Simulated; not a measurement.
# WSe: energy against volume, part 2 of 2

This session on WSe sets out to follow the energy without spin against volume.

DFT PBE+U, scalar-relativistic, plane waves, PAW. Earlier steps stand in the parts before.

## Step 6: V/V0 = 1, start: no spin polarisation

Input file input.yaml:

```yaml
crystal:
  lattice:
    - [0.0, 3.1233880268, 3.1233880268]
    - [3.1233880268, 0.0, 3.1233880268]
    - [3.1233880268, 3.1233880268, 0.0]
  atoms:
    - { symbol: W, position: [0.0, 0.0, 0.0] }
    - { symbol: Se, position: [0.25, 0.25, 0.25] }
basis:
  ecutwfc: 420
kpoints:
  mp_grid: { grid: [12, 12, 12] }
hamiltonian:
  xc: pbe
  hubbard: { sites: [{ species: W, l: d, u_eff: 6.2 }] }
scf:
  occupations: { method: gaussian, width: 0.1 }
output:
  forces: true
  stress: true
  eigenvalues: true
```

On the command line:

```
$ dft run input.yaml --threads 1 --pin off --max-ram 2560MiB --backend cpu --events-out ev --progress --plain --runs-dir out
```

What it wrote (excerpt; [...] marks lines left out):

```text
Warning: RAYON_NUM_THREADS=1 ignored (pool sized by the plan → 1); use --threads N
W: projections on atomic orbitals take those of the free atom [Kr 4d10 4f14] 5s2 5p6 5d4 6s2, of charge +0.00 (hamiltonian.pseudopotentials.projection_atoms); the dataset's partial waves leave at most 6.5e-5 of an orbital's norm unspanned inside its sphere
Se: projections on atomic orbitals take those of the free atom [Ar] 3d10 4s2 4p4, of charge +0.00 (hamiltonian.pseudopotentials.projection_atoms); the dataset's partial waves leave at most 2.3e-6 of an orbital's norm unspanned inside its sphere
[...]
Pseudopotentials: kind: paw
Pseudopotential: W, paw, valence charge 14, recommended cutoff 420 eV (normal), W.paw
Pseudopotential: Se, paw, valence charge 16, recommended cutoff 420 eV (normal), Se.paw
Functional definition: PBE
[...]
Crystal: 2 atoms, lattice volume = 60.941 Å³
[...]
SCF iter  12: F=-15846.301785 eV  HF=-15846.301785 eV  |F-HF|=6.16e-8  |Δ(HF+E_count)|=   2.01e-5  Δρ=1.03e-5  dr2=8.27e-8  ethr=3.33e-10  ⟨swp⟩=5.0  Hψ=7412  notcnv=0
[...]
SCF converged after 12 iterations
Free energy (F): -15846.301785 eV
[...]
E sigma→0 (E₀):  -15846.301785 eV
Fermi energy:    7.670786 eV
[...]
--- Forces (eV/Å), atoms counted from 1 ---
  atom   1  W     -0.00000000     0.00000000     0.00000000
  atom   2  Se    -0.00000000     0.00000000     0.00000000
[...]
--- Stress (GPa, compression-positive) ---
       -3.015756       0.000000       0.000000
       -0.000000      -3.015756       0.000000
       -0.000000       0.000000      -3.015756
  P = ⅓ Tr σ = -3.0158 GPa (-30.158 kbar)
--- Band table (eV; the first three rows and the last of 72) ---
  k-point 0: bands = ["-65.6552", "-39.3876", "-39.3876", "-39.3876", "-39.3841", "-39.3841", "-29.8929", "-29.8929", "-29.8929", "-5.1636", "5.3088", "5.3088", "5.3727", "5.3727", "5.3727", "8.1837", "13.2050", "13.2050", "13.2050"]
[...]
Occupation matrices written to <dir>
```

It took 15 s on 1 thread of Intel Xeon Platinum 8259CL at 2.50GHz (Skylake/Cascade Lake), shared host; peak memory 0.49 GiB.

Result: -7923.1509 eV/atom at zero smearing, pressure -3.02 GPa and a gap of 1.04 eV on the mesh.

## Step 7: V/V0 = 1.04, start: no spin polarisation

input.yaml: that of step 6 with these lines changed.

```diff
@@ -2,5 +2,5 @@
   lattice:
-    - [0.0, 3.1233880268, 3.1233880268]
-    - [3.1233880268, 0.0, 3.1233880268]
-    - [3.1233880268, 3.1233880268, 0.0]
+    - [0.0, 3.1644899511, 3.1644899511]
+    - [3.1644899511, 0.0, 3.1644899511]
+    - [3.1644899511, 3.1644899511, 0.0]
   atoms:
```

On the command line:

```
$ dft run input.yaml --threads 1 --pin off --max-ram 2560MiB --backend cpu --events-out ev --progress --plain --runs-dir out
```

What it wrote:

```text
[... 40 lines left out ...]
SCF 1 converged in 12 iterations: F = -15846.244147 eV  dr2 = 7.40e-8
SCF converged after 12 iterations
Free energy (F): -15846.244147 eV
Harris-Foulkes:  -15846.244147 eV  (|F-HF|=6.43e-8)
Internal energy: -15846.244147 eV  (E = F + TS)
E sigma→0 (E₀):  -15846.244147 eV
Fermi energy:    7.110593 eV
--- Per-component energies (eV) ---
  E_band       = -677.036065
  E_kinetic    = 564.148841
  E_local      = -4026.347576  (includes V_loc(G=0)·N_el)
  E_nonlocal   = -590.460244
  E_hartree    = 1811.988512
  E_xc         = -365.881352
  E_vxc        = -329.821661  (∫ρ·V_xc dr)
  E_hubbard    = 2.169525  (on-site DFT+U / exact-exchange correction)
  E_vhub       = -9.998698  (the Hubbard potential's part of the band-sum identity)
  E_paw        = -10475.654155  (= ΣΔE_a)
  E_vpaw       = 91.459500  (= ΣTr[D̂ρ^β])
  E_aug_tail   = -0.000658  (compensation charges beyond the density's cutoff)
  E_ewald      = -2766.207041
  E_smearing   = -0.000000  (= −TS)
  E_closure    = 0.000000  (closes the sum)
  Σ components = -15846.244147   (vs F -15846.244147, Δ=0.00e0)
--- Forces (eV/Å), atoms counted from 1 ---
  atom   1  W     -0.00000000     0.00000000     0.00000000
  atom   2  Se    -0.00000000     0.00000000     0.00000000
  max |Σ_I F_I| component: 1.50e-16 eV/Å
--- Stress (GPa, compression-positive) ---
       -4.502754       0.000000       0.000000
       -0.000000      -4.502754       0.000000
       -0.000000       0.000000      -4.502754
  P = ⅓ Tr σ = -4.5028 GPa (-45.028 kbar)
--- Band table (eV; the first three rows and the last of 72) ---
  k-point 0: bands = ["-66.2223", "-39.8304", "-39.8304", "-39.8304", "-39.8274", "-39.8274", "-30.4485", "-30.4485", "-30.4485", "-5.4950", "4.8016", "4.8016", "5.0147", "5.0147", "5.0147", "7.6015", "12.5792", "12.5792", "12.5792"]
  k-point 1: bands = ["-66.2223", "-39.8304", "-39.8304", "-39.8303", "-39.8274", "-39.8274", "-30.4490", "-30.4485", "-30.4485", "-5.4653", "4.6582", "4.6582", "4.7993", "5.1684", "5.1684", "7.8992", "12.3023", "12.4997", "12.4997"]
  k-point 2: bands = ["-66.2222", "-39.8303", "-39.8303", "-39.8303", "-39.8273", "-39.8273", "-30.4505", "-30.4488", "-30.4488", "-5.3821", "4.3461", "4.4569", "4.4569", "5.4033", "5.4033", "8.5734", "11.6190", "12.2773", "12.2773"]
  k-point 71: bands = ["-66.2222", "-39.8302", "-39.8301", "-39.8301", "-39.8270", "-39.8269", "-30.4551", "-30.4525", "-30.4517", "-4.8342", "2.9448", "3.1870", "4.8195", "5.4005", "6.6021", "9.2212", "10.7996", "10.8239", "12.6075"]
Occupation matrices written to <dir>
```

Wall time 16 s (1 thread of Intel Xeon Platinum 8259CL at 2.50GHz (Skylake/Cascade Lake), shared host); peak memory 0.5 GiB.

Result: -7923.1221 eV/atom at zero smearing, pressure -4.50 GPa and a gap of 1.00 eV on the mesh.

## Step 8: V/V0 = 1.1, start: no spin polarisation

input.yaml: that of step 7 with these lines changed.

```diff
@@ -2,5 +2,5 @@
   lattice:
-    - [0.0, 3.1644899511, 3.1644899511]
-    - [3.1644899511, 0.0, 3.1644899511]
-    - [3.1644899511, 3.1644899511, 0.0]
+    - [0.0, 3.2242113529, 3.2242113529]
+    - [3.2242113529, 0.0, 3.2242113529]
+    - [3.2242113529, 3.2242113529, 0.0]
   atoms:
@@ -21 +21,5 @@
   eigenvalues: true
+  write_density: true
+  write_potential: true
+  elf: true
+  volumetric_format: npy
```

On the command line:

```
$ dft run input.yaml --threads 1 --pin off --max-ram 2560MiB --backend cpu --events-out ev --progress --plain --runs-dir out
```

What it wrote (excerpt; [...] marks lines left out):

```text
[...]
SCF converged after 12 iterations
Free energy (F): -15846.121306 eV
[...]
E sigma→0 (E₀):  -15846.121306 eV
Fermi energy:    6.343557 eV
[...]
--- Forces (eV/Å), atoms counted from 1 ---
  atom   1  W     -0.00000000    -0.00000000    -0.00000000
  atom   2  Se    -0.00000000    -0.00000000    -0.00000000
[...]
--- Stress (GPa, compression-positive) ---
       -6.160198      -0.000000      -0.000000
       -0.000000      -6.160198       0.000000
        0.000000       0.000000      -6.160198
  P = ⅓ Tr σ = -6.1602 GPa (-61.602 kbar)
--- Band table (eV; the first three rows and the last of 72) ---
  k-point 0: bands = ["-67.0025", "-40.4389", "-40.4389", "-40.4389", "-40.4366", "-40.4366", "-31.2141", "-31.2141", "-31.2141", "-5.9527", "4.1026", "4.1026", "4.5220", "4.5220", "4.5220", "6.8035", "11.7159", "11.7159", "11.7159"]
[...]
Occupation matrices written to <dir>
```

It took 19 s on 1 thread of Intel Xeon Platinum 8259CL at 2.50GHz (Skylake/Cascade Lake), shared host; peak memory 0.5 GiB.

The maps below are laid out on this run's own conventional cell (a, b, c = 6.448, 6.448, 6.448 Å).

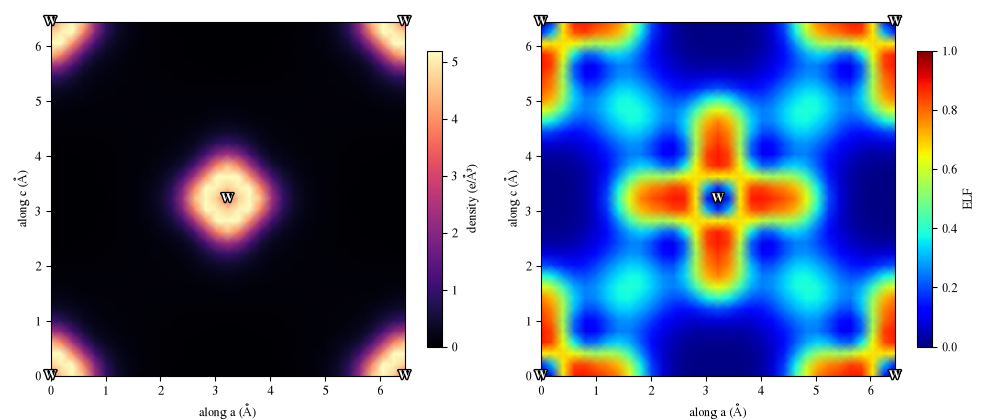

Density (left) and ELF (right) in a lattice plane of the grid's cell (edges 6.45 and 6.45 Å, at 0.000 of the third edge), which holds W. Only atoms in the plane are labelled. Both are smooth fields of the valence electrons: close to the nuclei they are not physical.

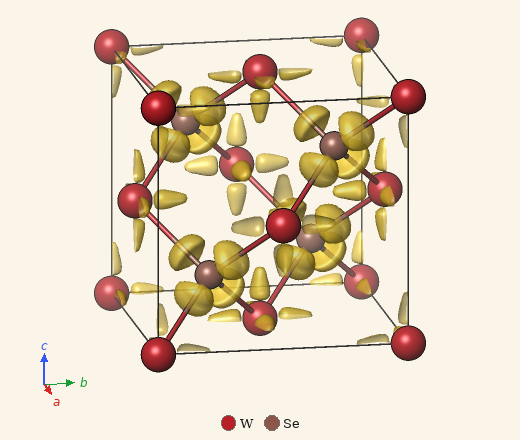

Surface of ELF = 0.79, drawn in one cell.

Outside the cores ELF peaks at 0.85 on the Se–W line, 1.0 Å from Se.

This run gives -7923.0607 eV/atom at zero smearing, pressure -6.16 GPa and a gap of 0.94 eV on the mesh.

## Step 9: V/V0 = 1.18, start: no spin polarisation

Input file input.yaml:

```yaml
crystal:
  lattice:
    - [0.0, 3.3005522342, 3.3005522342]
    - [3.3005522342, 0.0, 3.3005522342]
    - [3.3005522342, 3.3005522342, 0.0]
  atoms:
    - { symbol: W, position: [0.0, 0.0, 0.0] }
    - { symbol: Se, position: [0.25, 0.25, 0.25] }
basis:
  ecutwfc: 420
kpoints:
  mp_grid: { grid: [12, 12, 12] }
hamiltonian:
  xc: pbe
  hubbard: { sites: [{ species: W, l: d, u_eff: 6.2 }] }
scf:
  occupations: { method: gaussian, width: 0.1 }
output:
  forces: true
  stress: true
  eigenvalues: true
```

On the command line:

```
$ dft run input.yaml --threads 1 --pin off --max-ram 2560MiB --backend cpu --events-out ev --progress --plain --runs-dir out
```

What it wrote (excerpt; [...] marks lines left out):

```text
[...]
SCF converged after 14 iterations
Free energy (F): -15845.910310 eV
[...]
E sigma→0 (E₀):  -15845.910310 eV
Fermi energy:    5.439065 eV
[...]
--- Forces (eV/Å), atoms counted from 1 ---
  atom   1  W     -0.00000000     0.00000000    -0.00000000
  atom   2  Se    -0.00000000    -0.00000000    -0.00000000
[...]
--- Stress (GPa, compression-positive) ---
       -7.583051       0.000000      -0.000000
        0.000000      -7.583051       0.000000
        0.000000       0.000000      -7.583051
  P = ⅓ Tr σ = -7.5831 GPa (-75.831 kbar)
--- Band table (eV; the first three rows and the last of 72) ---
  k-point 0: bands = ["-67.9295", "-41.1583", "-41.1583", "-41.1583", "-41.1567", "-41.1567", "-32.1257", "-32.1257", "-32.1257", "-6.4993", "3.2686", "3.2686", "3.9368", "3.9368", "3.9368", "5.8596", "10.6902", "10.6902", "10.6902"]
[...]
Occupation matrices written to <dir>
```

It took 17 s on 1 thread of Intel Xeon Platinum 8259CL at 2.50GHz (Skylake/Cascade Lake), shared host; peak memory 0.51 GiB.

Result: -7922.9552 eV/atom at zero smearing, pressure -7.58 GPa and a gap of 0.86 eV on the mesh.

## Step 10: Summary: the volume

The cell is scaled evenly at fixed fractional positions; V0 is the volume of the base cell. Start: no spin polarisation.

```csv
V/V0,energy above the lowest (meV/atom),pressure (GPa)
0.80,145,12.7
0.86,39.9,6.0
0.92,0.09,1.2
0.96,0.00,-1.1
1.00,16.1,-3.0
1.04,44.9,-4.5
1.10,106,-6.2
1.18,212,-7.6
```

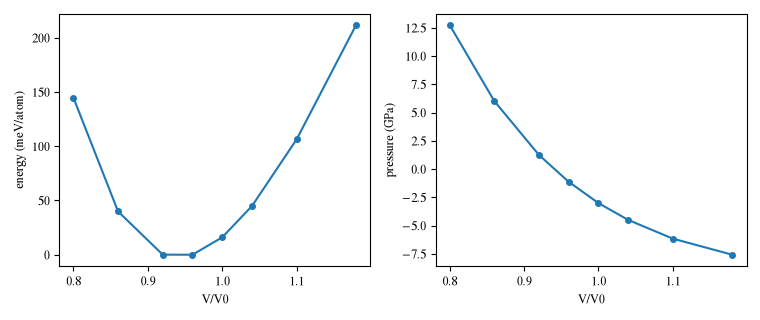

Energy above the lowest point and pressure against volume.

## Step 11: Summary of results

This closing draws on all 2 parts.

```
                                  quantity        value
lowest point, start “no spin polarisation”  V/V0 = 0.96
```

What this shows: For the start “no spin polarisation” the lowest point lies at V/V0 = 0.96. The pressure passes through zero near V/V0 = 0.941, about 28.67 Å³/atom. The base cell is magnetic, so this curve without spin is not the ground state's. Spin-orbit coupling is left out, which matters for the bands of W.
